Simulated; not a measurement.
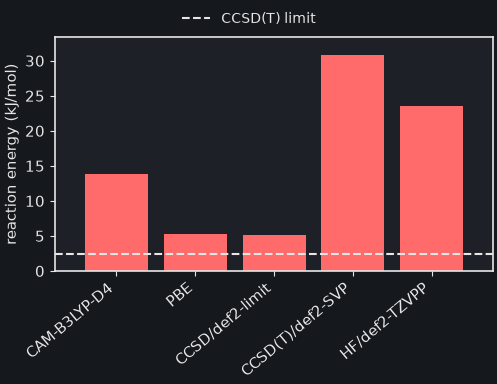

Electronic reaction energy of CH₃IO₂ (OC(O)I) + HCl (Cl) → CH₂ClIO (OC(Cl)I) + H₂O (O) (SMILES in brackets) at several levels (functionals in def2-TZVPP unless a basis is named), isolated molecules at PBE0-D4 triple-zeta geometries, minima by their frequencies, no zero-point or thermal terms. The line is frozen-core CCSD(T) at the basis limit (MP2 extrapolated from triple and quadruple zeta, plus CCSD(T) less MP2 in a smaller set). No dispersion term is added to PBE. The distance of CCSD(T)/def2-SVP to the limit includes basis error. Core potentials past Kr. The limit lies 8.6 kJ/mol from CCSD(T)/def2-TZVPP, so the line itself is uncertain by a part of that.

Q: Which level comes closest to the line (CCSD(T) limit), and which misses most?

A: Closest CCSD/def2-limit (5.2 kJ/mol) and PBE (5.2 kJ/mol), against 2.4 kJ/mol; farthest CCSD(T)/def2-SVP (30.9 kJ/mol).

Q: Give the values.

A:
| level | kJ/mol | less CCSD(T) limit |
| --- | --- | --- |
| CAM-B3LYP-D4 | 13.9 | 11.5 |
| PBE | 5.2 | 2.9 |
| CCSD/def2-limit | 5.2 | 2.8 |
| CCSD(T)/def2-SVP | 30.9 | 28.5 |
| HF/def2-TZVPP | 23.5 | 21.1 |
| CCSD(T) limit | 2.4 | 0.0 |

Note: outer-core shells are correlated without core-valence functions, which makes the correlated values less sure; spin-orbit coupling is left out, and with I it can shift these values.
